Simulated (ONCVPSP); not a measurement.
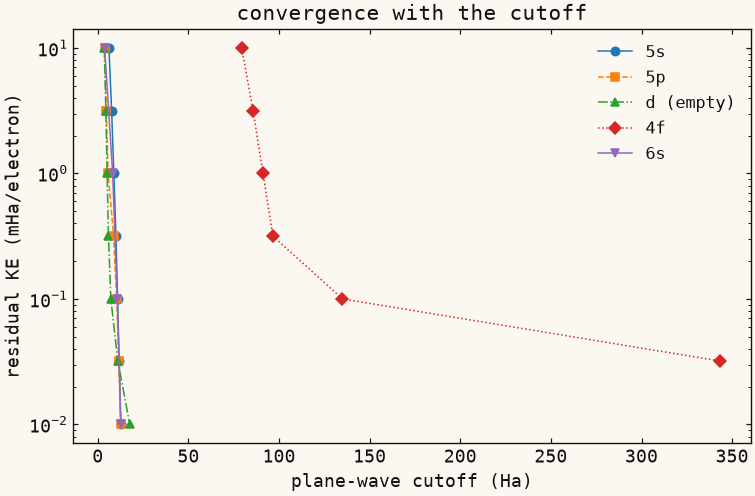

Residual kinetic energy of the pseudo-waves (the first of each channel, and further valence shells) beyond the plane-wave cutoff, as the generator prints it.

| Property | Result |
| --- | --- |
| Element | praseodymium |
| Generator | ONCVPSP 4.0.1 |
| Type | optimised norm-conserving Vanderbilt (ONCV) |
| Functional | PBE |
| Relativity | scalar-relativistic |
| Frozen core | [Kr] 4d10 |
| Valence charge | 13 |
| Reference configuration | 4f3 5s2 5p6 6s1.5 (charge +0.5) |
| Partial waves | 5s+6s: rc 2.65 bohr, ncon 4, nbas 9, qcut 5.7 1/bohr, 2 projectors; 5p: rc 2.95 bohr, ncon 5, nbas 8, qcut 5.6 1/bohr, 3 projectors, debl 2.5 Ha; d scattering state at 0.38 Ha: rc 2.90 bohr, ncon 4, nbas 7, qcut 3.6 1/bohr, 2 projectors, debl 0.4 Ha; 4f: rc 1.15 bohr, ncon 5, nbas 10, qcut 14.2 1/bohr, 1 projector |
| Local potential | polynomial inside 0.85 bohr (lpopt 5, dvloc0 3 Ha) |
| Core correction | polynomial model core, fcfact 0.45 |

In the d channel the program set the typed energies aside and used 0.050, 0.450 Ha.

Q: At which cutoff does each wave reach 1 mHa per electron?

A: 4f: 91 Ha; 5s: 8.8 Ha; 6s: 8.2 Ha; 5p: 5.7 Ha; d (empty): 5.1 Ha.

Q: Which cutoffs does the potential need for its occupied states?

A: 91 Ha for 1 mHa and 135 Ha for 0.1 mHa per electron. The first is set by 4f.

Q: Which wave is the hardest at 1 mHa per electron, and which settings govern it?

A: 4f, with rc = 1.15 bohr and qcut = 14.2 1/bohr. The optimisation minimises, but can't always remove, the kinetic energy above qcut²/2 = 100.8 Ha, and a larger rc would as a rule soften the wave at some cost in transferability.

The potential isn't sound: its ghost test gives GHOST(-) flagged for s at -324.3 eV; GHOST(+) flagged for p at 28.9 eV, d at 187.8 eV.

The ONCVPSP run behind this took 4.4 s of wall time on one thread (processor not recorded).
